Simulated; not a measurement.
GeH5N···CH4

Input file:

```
crystal:
  periodic: [false, false, false]
  atoms:
    - {symbol: Ge, position_ang: [-0.778567, 1.416176, -0.706524]}
    - {symbol: C, position_ang: [0.390078, -1.601593, 1.550463]}
    - {symbol: H, position_ang: [-1.943557, 0.433394, -0.520715]}
    - {symbol: H, position_ang: [-0.222446, 1.877892, 0.648044]}
    - {symbol: H, position_ang: [-1.284635, 2.651861, -1.488362]}
    - {symbol: H, position_ang: [0.685956, -1.239297, 0.565493]}
    - {symbol: N, position_ang: [0.573509, 0.489199, -1.553031]}
    - {symbol: H, position_ang: [0.669749, -0.869264, 2.308179]}
    - {symbol: H, position_ang: [-0.689744, -1.750671, 1.575357]}
    - {symbol: H, position_ang: [0.889098, -2.547438, 1.761659]}
    - {symbol: H, position_ang: [1.411239, 1.037621, -1.694555]}
    - {symbol: H, position_ang: [0.299219, 0.102217, -2.446106]}
basis:
  gaussian: {orbitals: def2-TZVPP}
hamiltonian: {xc: pbe0, dispersion: d4}
output: {orbitals: {seedname: orbitals}}
```

Launched as:

```sh
dft run in.yaml --threads 4 --pin off --events-out ev --progress --plain --max-ram 9574MiB
```

The product side of a reaction path; geometry: PBE0-D4/def2-TZVP.

Computed with an electronic-structure code, RKS PBE0-D4/def2-TZVPP.

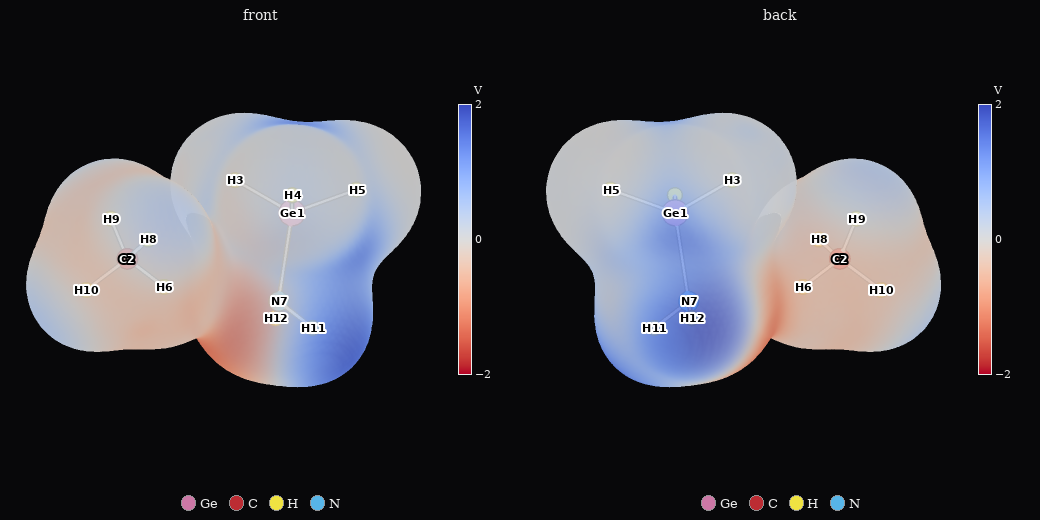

Figure 1. The molecular electrostatic potential painted on the density surface at 0.002 e/bohr³, seen from the front and from behind; red is negative and blue positive.

Q: Where is the surface potential most negative and most positive?

A: The most negative region (about −1.2 V) lies over N7, the most positive (about +1.7 V) over H11 and H12. N7 is a likely acceptor of a hydrogen bond.

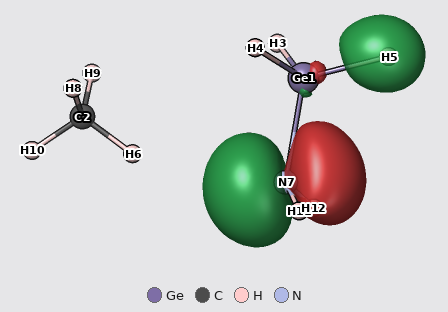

Figure 2. The HOMO at ±0.15 Å⁻³ᐟ² (green and red are the two phases), seen across its widest extent.

Q: What is the character of this orbital?

A: Its weight (Hirshfeld) is mainly on N7 (about 65 %), Ge1 (about 10 %) and H5 (about 10 %). Its energy is −7.38 eV.

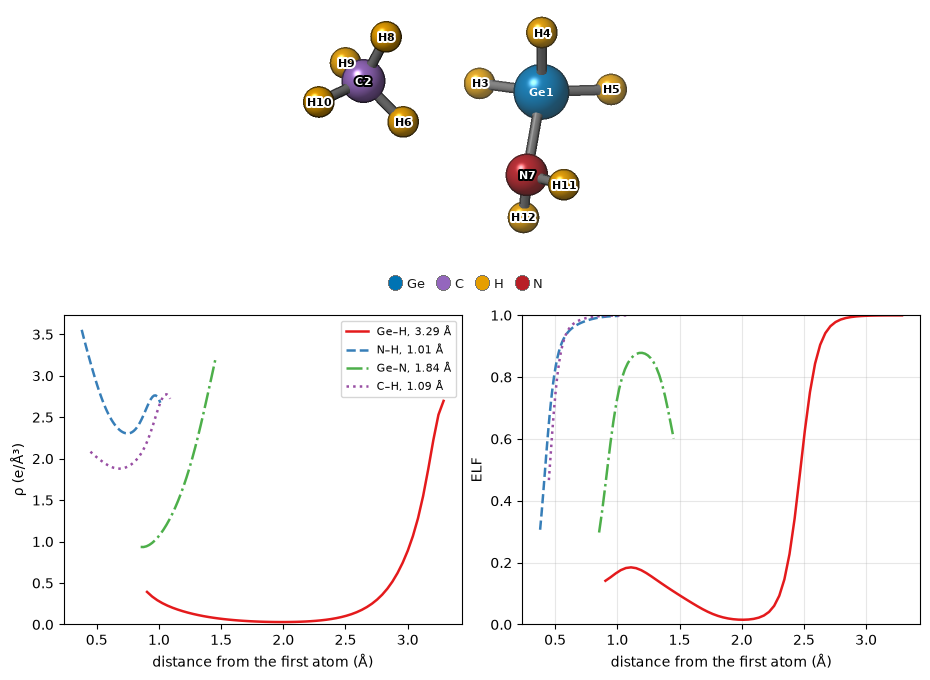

Figure 3. Total electron density and electron localisation function along straight lines between neighbouring atoms. The curves leave out the atomic cores. The structure is drawn too.

Q: Compare the contacts.

A: Ge1···H6 (3.29 Å): the density falls to about 0.03 e/Å³ on the way; the ELF dips to about 0 between them: a non-bonded, intermolecular contact.
N–H (1.01 Å): the density is about 2.9 e/Å³ at the midpoint; the ELF climbs to about 1 towards the hydrogen, as it does in any bond to H; an ordinary covalent bond to hydrogen.
Ge–N (1.84 Å): ρ at the midpoint is about 0.96 e/Å³; the ELF peaks at about 0.90 in the valence shell of N, 0.6 Å from its nucleus, and is about 0.50 at the midpoint.
C–H (1.09 Å): ρ at the midpoint is about 2 e/Å³; the ELF climbs to about 1 towards the hydrogen: an ordinary covalent bond to hydrogen.

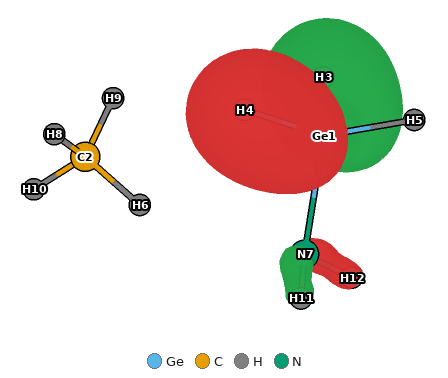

Figure 4. The HOMO−1 at ±0.15 Å⁻³ᐟ² (green and red are the two phases), seen at a tilt.

Q: What is the character of this orbital?

A: Its weight (Hirshfeld) is mainly on Ge1 (about 40 %), H4 (about 25 %) and H3 (about 25 %). Its energy is −9.49 eV.

Time and hardware: the PBE0-D4/def2-TZVPP run behind this (12 atoms in its input) took 6 s (wall time) on 4 threads of AMD EPYC. The host was shared with other jobs. The program was a development build.
